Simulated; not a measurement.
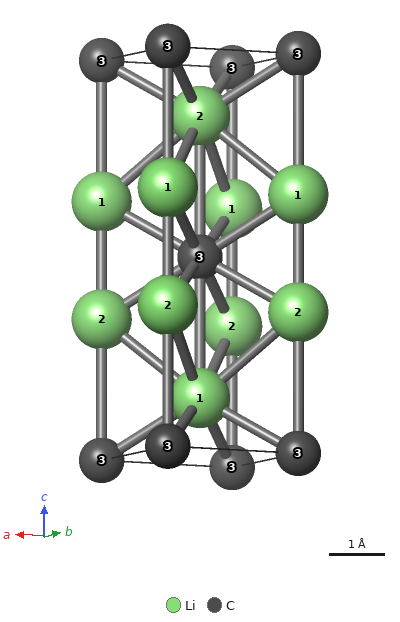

Fig. 1: The input geometry (ball-and-stick view of the cell 2 times as large as that of the calculation, set on its symmetry axes, seen at an oblique angle; atoms are numbered from 1 in the order of the input).

**Run report: Li2C, geometry relaxation (part 1 of 2)**

System: Li2C (I4/mmm, 3 atoms in the cell).
Method: DFT, PBE, plane waves, PAW, no spin polarisation.

The structure was built on a prototype by a generator; it need not be a known phase. Figures and captions count atoms from 1; the log counts them from 0 in places.

The input:
```yaml
crystal:
  lattice:
    - [-1.3434613542, 1.3434613542, 3.6923736029]
    - [1.3434613542, -1.3434613542, 3.6923736029]
    - [1.3434613542, 1.3434613542, -3.6923736029]
  atoms:
    - { symbol: Li, position: [0.6472485131, 0.6472485131, 0.0] }
    - { symbol: Li, position: [0.3527514869, 0.3527514869, 0.0] }
    - { symbol: C, position: [0.0, 0.0, 0.0] }
basis:
  ecutwfc: 420
kpoints:
  mp_grid: { grid: [24, 24, 24] }
hamiltonian:
  xc: pbe
scf:
  occupations: { method: gaussian, width: 0.1 }
  lower_state_search: light
output:
  forces: true
  eigenvalues: true
  stress: true
relax:
  adjacent_minimum: "off"
  f_tol: 0.01
  max_steps: 80
  cell: { stress_tol: 0.05 }
```

Hardware: 1 thread of Arm Neoverse V1, 24 GiB of memory available, shared host.

Run as:
```bash
dft run input.yaml --threads 1 --pin off --max-ram 2560MiB --backend cpu --events-out ev --progress --plain --runs-dir out
```

Log:
```
basis.fft_grid_basis auto: the FFT boxes are laid along the combinations [[1, 0, 1], [0, 1, 1], [0, 0, 1]] of the cell's own vectors, 2.687, 2.687 and 4.153 Å long. The dense box has 18×18×30 points. Along the cell's own vectors, as sized, it would have 30×30×30, 2.78 times as many. Of the 16 symmetry operations that the crystal satisfies within crystal.symmetry.tolerance (time reversal apart; of a slab, those that keep its plane) the dense box along the cell's own vectors carries 16, and the one as laid loses 12 of those. basis.fft_grid_basis: typed keeps the cell's own vectors: state it where this run's energies or levels are differenced outside the engine with another run's, or held beside a run that keeps those vectors.
Engine: dft, aarch64-unknown-linux-gnu
Pseudopotentials: kind: paw
Pseudopotential: Li, paw, valence charge 3, recommended cutoff 420 eV (normal), Li.paw
Pseudopotential: C, paw, valence charge 4, recommended cutoff 420 eV (normal), C.paw
Functional definition: PBE
  parameter kappa = 0.804
  parameter beta = 0.06672455060314922
  exchange = pbe_x(kappa = kappa, mu = beta*pi^2/3)
  correlation = pbe_c(beta = beta)
Crystal: 3 atoms, lattice volume = 26.657 Å³
Basis set: ecut = 420 eV, 521 PW (Γ), FFT grids on a1+a3, a2+a3, a3, exchange–correlation on 36×36×60 points (8 copies of the dense FFT grid, shifted against one another)
Bands: 9, of which v1, the nominal top of the filled ones, is band 5 counted from 1 (4 counted from 0)
Symmetry: 16 space group operations
Space group: I4/mmm (ITA 139), of the structure as read, at distance tolerance 3.0e-5 Å
k-points: 1063 of 13824
Non-local potential: Li, projectors of the file, l = 0: 3, l = 1: 2, l = 2: 1
Non-local potential: C, projectors of the file, l = 0: 2, l = 1: 2, l = 2: 1
PAW form: soft (Blöchl's): semilocal exchange-correlation on the pseudo side does not see the compensation charge
PAW one-centre angular grid: Li, 110 points (default); XC on 64 Gauss nodes
PAW one-centre angular grid: C, 110 points (default); XC on 64 Gauss nodes
Initial density: superposition of atomic densities (neutral atoms: chi_scale 0, normalization atom), corrected by the library's trained network
Initial wavefunctions: pseudopotential atomic-orbital guess
Functional: x = pbe(κ = 0.804, μ = 0.2195149727645171), c = pbe(β = 0.06672455060314922)
SCF iter   1: F=—  HF=-658.078189 eV  |F-HF|=—  |Δ(HF+E_count)|=         —  Δρ=3.46e-3  dr2=6.14e-3  ethr=1.77e-3  ⟨swp⟩=4.3  Hψ=54482  notcnv=0
preconditioner: auto → none  [metal: Δε(μ)=0.002 eV  Ē_g=10.861 eV  σ=0.100 eV  W_gap=0.01  n_scr=2 (ndim 8)  ℏωp=17.6 eV  f_vac=0.000  D(μ)=0.74/eV (n_scr^D=2)  sad-step TF]
SCF iter   2: F=—  HF=-658.076454 eV  |F-HF|=—  |Δ(HF+E_count)|=   1.74e-3  Δρ=2.02e-3  dr2=2.51e-3  ethr=6.14e-5  ⟨swp⟩=1.0  Hψ=18071  notcnv=0
SCF iter   3: F=—  HF=-658.075997 eV  |F-HF|=—  |Δ(HF+E_count)|=   4.57e-4  Δρ=1.17e-3  dr2=4.52e-4  ethr=2.51e-5  ⟨swp⟩=2.1  Hψ=12048  notcnv=0
SCF iter   4: F=—  HF=-658.075879 eV  |F-HF|=—  |Δ(HF+E_count)|=   1.18e-4  Δρ=3.16e-4  dr2=3.57e-5  ethr=4.52e-6  ⟨swp⟩=2.0  Hψ=12269  notcnv=0
SCF iter   5: F=—  HF=-658.075894 eV  |F-HF|=—  |Δ(HF+E_count)|=   1.50e-5  Δρ=1.13e-4  dr2=4.93e-6  ethr=3.57e-7  ⟨swp⟩=1.7  Hψ=11378  notcnv=0
SCF iter   6: F=—  HF=-658.075892 eV  |F-HF|=—  |Δ(HF+E_count)|=   1.29e-6  Δρ=3.15e-5  dr2=3.71e-7  ethr=4.93e-8  ⟨swp⟩=1.9  Hψ=11500  notcnv=0
SCF iter   7: F=-658.075892 eV  HF=-658.075892 eV  |F-HF|=3.83e-9  |Δ(HF+E_count)|=   1.05e-7  Δρ=3.76e-6  dr2=5.11e-9  ethr=1.00e-9  ⟨swp⟩=5.1  Hψ=39116  notcnv=0
SCF 1 converged in 7 iterations: F = -658.075892 eV  dr2 = 5.11e-9
  greatest PAW one-centre occupation: 1.000 electrons in one spin orbital (limit 2), on the Li atom at site 1 (counted from 0), in its partial waves of l = 0
relax step   1: F+E_penalty+E_count = -658.07589230 eV  Δ(F+E_penalty+E_count) = +0.000e0 eV  max|allowed force component| = 6.345e-2 eV/Å  Δτ_max = 0.0000 Å  P = +0.187 GPa  Ω = 26.657 Å³  (7 SCF iters, dr2 threshold 1.00e-7 eV, accepted)
Crystal: 3 atoms, lattice volume = 26.734 Å³
Initial density: handed on by an earlier stage of this run
Initial wavefunctions: those handed on with the density
iter 1 solved again at ethr=1.02e-6 eV; its pass at ethr=3.10e-3 eV (dr2=1.02e-4 eV) is discarded
SCF iter   1: F=—  HF=-658.076320 eV  |F-HF|=—  |Δ(HF+E_count)|=         —  Δρ=4.93e-4  dr2=9.93e-5  ethr=1.02e-6  ⟨swp⟩=2.0  Hψ=67524  notcnv=0
preconditioner: auto → none  [metal: Δε(μ)=0.002 eV  Ē_g=10.879 eV  σ=0.100 eV  W_gap=0.01  n_scr=2 (ndim 8)  ℏωp=17.6 eV  f_vac=0.000  D(μ)=0.78/eV (n_scr^D=2)]
SCF iter   2: F=—  HF=-658.076314 eV  |F-HF|=—  |Δ(HF+E_count)|=   6.53e-6  Δρ=2.04e-4  dr2=8.85e-6  ethr=9.93e-7  ⟨swp⟩=2.2  Hψ=12355  notcnv=0
SCF iter   3: F=—  HF=-658.076312 eV  |F-HF|=—  |Δ(HF+E_count)|=   1.68e-6  Δρ=6.95e-5  dr2=7.70e-7  ethr=8.85e-8  ⟨swp⟩=2.0  Hψ=12279  notcnv=0
SCF iter   4: F=-658.076312 eV  HF=-658.076312 eV  |F-HF|=5.28e-8  |Δ(HF+E_count)|=   1.25e-7  Δρ=2.10e-5  dr2=3.90e-8  ethr=3.00e-9  ⟨swp⟩=4.8  Hψ=41472  notcnv=0
SCF 2 converged in 4 iterations: F = -658.076312 eV  dr2 = 3.90e-8
relax step   2: F+E_penalty+E_count = -658.07631246 eV  Δ(F+E_penalty+E_count) = -4.202e-4 eV  max|allowed force component| = 1.825e-2 eV/Å  Δτ_max = 0.0040 Å  P = +0.093 GPa  Ω = 26.734 Å³  energy of the carried Pulay correction = -8.472e-5 eV  (4 SCF iters, dr2 threshold 3.00e-7 eV, accepted)
Crystal: 3 atoms, lattice volume = 26.785 Å³
iter 1 solved again at ethr=4.06e-7 eV; its pass at ethr=3.10e-3 eV (dr2=4.06e-5 eV) is discarded
SCF iter   1: F=—  HF=-658.076316 eV  |F-HF|=—  |Δ(HF+E_count)|=         —  Δρ=3.12e-4  dr2=4.18e-5  ethr=4.06e-7  ⟨swp⟩=1.0  Hψ=62184  notcnv=0
preconditioner: auto → none  [metal: Δε(μ)=0.015 eV  Ē_g=10.869 eV  σ=0.100 eV  W_gap=0.08  n_scr=2 (ndim 8)  ℏωp=17.6 eV  f_vac=0.000  D(μ)=0.78/eV (n_scr^D=2)]
SCF iter   2: F=—  HF=-658.076327 eV  |F-HF|=—  |Δ(HF+E_count)|=   1.04e-5  Δρ=1.28e-4  dr2=3.77e-6  ethr=4.06e-7  ⟨swp⟩=2.2  Hψ=12332  notcnv=0
SCF iter   3: F=—  HF=-658.076326 eV  |F-HF|=—  |Δ(HF+E_count)|=   1.06e-6  Δρ=4.08e-5  dr2=2.84e-7  ethr=3.77e-8  ⟨swp⟩=2.0  Hψ=12109  notcnv=0
SCF iter   4: F=—  HF=-658.076326 eV  |F-HF|=—  |Δ(HF+E_count)|=   5.08e-8  Δρ=1.89e-5  dr2=5.26e-8  ethr=3.10e-10  ⟨swp⟩=4.1  Hψ=26844  notcnv=0
SCF iter   5: F=-658.076326 eV  HF=-658.076326 eV  |F-HF|=5.05e-10  |Δ(HF+E_count)|=   2.11e-8  Δρ=4.25e-6  dr2=2.64e-9  ethr=3.10e-10  ⟨swp⟩=4.0  Hψ=38771  notcnv=0
SCF 3 converged in 5 iterations: F = -658.076326 eV  dr2 = 2.64e-9
relax step   3: F+E_penalty+E_count = -658.07632591 eV  Δ(F+E_penalty+E_count) = -1.345e-5 eV  max|allowed force component| = 3.251e-3 eV/Å  Δτ_max = 0.0023 Å  P = +0.027 GPa  Ω = 26.785 Å³  energy of the carried Pulay correction = -1.405e-4 eV  (5 SCF iters, dr2 threshold 3.10e-8 eV, accepted)
Crystal: 3 atoms, lattice volume = 26.815 Å³
iter 1 solved again at ethr=3.09e-7 eV; its pass at ethr=3.10e-3 eV (dr2=3.09e-5 eV) is discarded
SCF iter   1: F=—  HF=-658.076312 eV  |F-HF|=—  |Δ(HF+E_count)|=         —  Δρ=2.61e-4  dr2=3.32e-5  ethr=3.09e-7  ⟨swp⟩=2.6  Hψ=67043  notcnv=0
preconditioner: auto → none  [metal: Δε(μ)=0.015 eV  Ē_g=10.864 eV  σ=0.100 eV  W_gap=0.09  n_scr=2 (ndim 8)  ℏωp=17.6 eV  f_vac=0.000  D(μ)=0.78/eV (n_scr^D=2)]
SCF iter   2: F=—  HF=-658.076323 eV  |F-HF|=—  |Δ(HF+E_count)|=   1.14e-5  Δρ=1.09e-4  dr2=2.95e-6  ethr=3.09e-7  ⟨swp⟩=2.1  Hψ=12116  notcnv=0
SCF iter   3: F=—  HF=-658.076323 eV  |F-HF|=—  |Δ(HF+E_count)|=   7.24e-7  Δρ=3.20e-5  dr2=2.08e-7  ethr=2.95e-8  ⟨swp⟩=2.0  Hψ=12234  notcnv=0
SCF iter   4: F=-658.076323 eV  HF=-658.076323 eV  |F-HF|=9.00e-9  |Δ(HF+E_count)|=   8.17e-9  Δρ=1.10e-5  dr2=1.53e-8  ethr=3.51e-10  ⟨swp⟩=4.0  Hψ=26869  notcnv=0
SCF 4 converged in 4 iterations: F = -658.076323 eV  dr2 = 1.53e-8
relax step   4: F+E_penalty+E_count = -658.07632256 eV  Δ(F+E_penalty+E_count) = +3.358e-6 eV  max|allowed force component| = 1.160e-3 eV/Å  Δτ_max = 0.0017 Å  P = +0.001 GPa  Ω = 26.815 Å³  energy of the carried Pulay correction = -1.730e-4 eV  (4 SCF iters, dr2 threshold 3.51e-8 eV, accepted)
Crystal: 3 atoms, lattice volume = 26.830 Å³
iter 1 solved again at ethr=2.31e-7 eV; its pass at ethr=3.10e-3 eV (dr2=2.31e-5 eV) is discarded
SCF iter   1: F=—  HF=-658.076306 eV  |F-HF|=—  |Δ(HF+E_count)|=         —  Δρ=2.28e-4  dr2=2.52e-5  ethr=2.31e-7  ⟨swp⟩=2.8  Hψ=67051  notcnv=0
preconditioner: auto → none  [metal: Δε(μ)=0.014 eV  Ē_g=10.862 eV  σ=0.100 eV  W_gap=0.08  n_scr=2 (ndim 8)  ℏωp=17.6 eV  f_vac=0.000  D(μ)=0.77/eV (n_scr^D=2)]
SCF iter   2: F=—  HF=-658.076319 eV  |F-HF|=—  |Δ(HF+E_count)|=   1.34e-5  Δρ=9.68e-5  dr2=2.30e-6  ethr=2.31e-7  ⟨swp⟩=2.1  Hψ=12135  notcnv=0
SCF iter   3: F=—  HF=-658.076318 eV  |F-HF|=—  |Δ(HF+E_count)|=   1.41e-6  Δρ=3.11e-5  dr2=1.73e-7  ethr=2.30e-8  ⟨swp⟩=2.1  Hψ=12380  notcnv=0
SCF iter   4: F=-658.076318 eV  HF=-658.076318 eV  |F-HF|=8.98e-9  |Δ(HF+E_count)|=   2.36e-8  Δρ=9.70e-6  dr2=1.02e-8  ethr=1.66e-10  ⟨swp⟩=4.0  Hψ=27832  notcnv=0
SCF 5 converged in 4 iterations: F = -658.076318 eV  dr2 = 1.02e-8
relax step   5: F+E_penalty+E_count = -658.07631770 eV  Δ(F+E_penalty+E_count) = +4.861e-6 eV  max|allowed force component| = 1.251e-3 eV/Å  Δτ_max = 0.0013 Å  P = +0.001 GPa  Ω = 26.830 Å³  energy of the carried Pulay correction = -1.904e-4 eV  (4 SCF iters, dr2 threshold 1.66e-8 eV, accepted)
Initial wavefunctions: pseudopotential atomic-orbital guess (no wavefunctions were taken with the density)
iter 1 solved again at ethr=1.68e-6 eV; its pass at ethr=3.10e-3 eV (dr2=1.68e-4 eV) is discarded
SCF iter   1: F=—  HF=-658.076496 eV  |F-HF|=—  |Δ(HF+E_count)|=         —  Δρ=2.28e-5  dr2=2.91e-8  ethr=1.68e-6  ⟨swp⟩=2.0  Hψ=76339  notcnv=0
eigensolver tolerance schedule: the retry pair's looser diagonalisation over-reported the residual by 5769.60 of it (diagonalisation noise at an unbounded share of the residual, at the tolerance the schedule requests for it); recorded, not acted on — ethr = c·dr2/N_el stays at c = 1.0e-1
preconditioner: auto → none  [metal: Δε(μ)=0.004 eV  Ē_g=10.860 eV  σ=0.100 eV  W_gap=0.02  n_scr=2 (ndim 8)  ℏωp=17.6 eV  f_vac=0.000  D(μ)=0.77/eV (n_scr^D=2)]
SCF iter   2: F=—  HF=-658.076516 eV  |F-HF|=—  |Δ(HF+E_count)|=   2.01e-5  Δρ=1.13e-5  dr2=7.57e-9  ethr=2.91e-10  ⟨swp⟩=2.0  Hψ=14898  notcnv=0
SCF iter   3: F=—  HF=-658.076516 eV  |F-HF|=—  |Δ(HF+E_count)|=   1.98e-8  Δρ=4.55e-6  dr2=1.20e-9  ethr=7.57e-11  ⟨swp⟩=2.4  Hψ=12341  notcnv=0
SCF iter   4: F=-658.076516 eV  HF=-658.076516 eV  |F-HF|=2.27e-13  |Δ(HF+E_count)|=   3.97e-9  Δρ=2.94e-7  dr2=1.54e-11  ethr=1.00e-12  ⟨swp⟩=3.0  Hψ=37253  notcnv=0
SCF 6 converged in 4 iterations: F = -658.076516 eV  dr2 = 1.54e-11
relax step   6: F+E_penalty+E_count = -658.07651574 eV  Δ(F+E_penalty+E_count) = -1.980e-4 eV  max|allowed force component| = 1.279e-3 eV/Å  Δτ_max = 0.0000 Å  P = +0.012 GPa  Ω = 26.830 Å³  stress off target by 5.45e-2 GPa  SCF on the basis re-selected at this cell (its energy is not comparable with the rows above)  (4 SCF iters)
basis re-selected at this cell: Δ(F+E_penalty+E_count) = -1.980e-4 eV, ΔP = +0.011 GPa vs the last step (what re-selecting the basis moved, of the pressure what is left beyond the Pulay correction that the steps carried, after the strain that the cell walked since its last selection, with what the two solves' SCF thresholds leave and, on support functions, any second-order correction that the steps lacked; it is no measure of the basis error at this ecutwfc). This SCF's stress stands 5.45e-2 GPa from its target on what of the cell is left free (relax.cell.stress_tol is 5.00e-2 GPa) and its largest allowed force component is 1.28e-3 eV/Å (relax.f_tol is 1.00e-2 eV/Å): not within both, so this SCF does not close the relaxation
Crystal: 3 atoms, lattice volume = 26.842 Å³
iter 1 solved again at ethr=3.62e-8 eV; its pass at ethr=3.10e-3 eV (dr2=3.62e-6 eV) is discarded
```

Timing: the run behind this (3 atoms in its input) needed 2.1 min (wall time) on one thread of Arm Neoverse V1. The machine was shared with other jobs. The program was a development build.
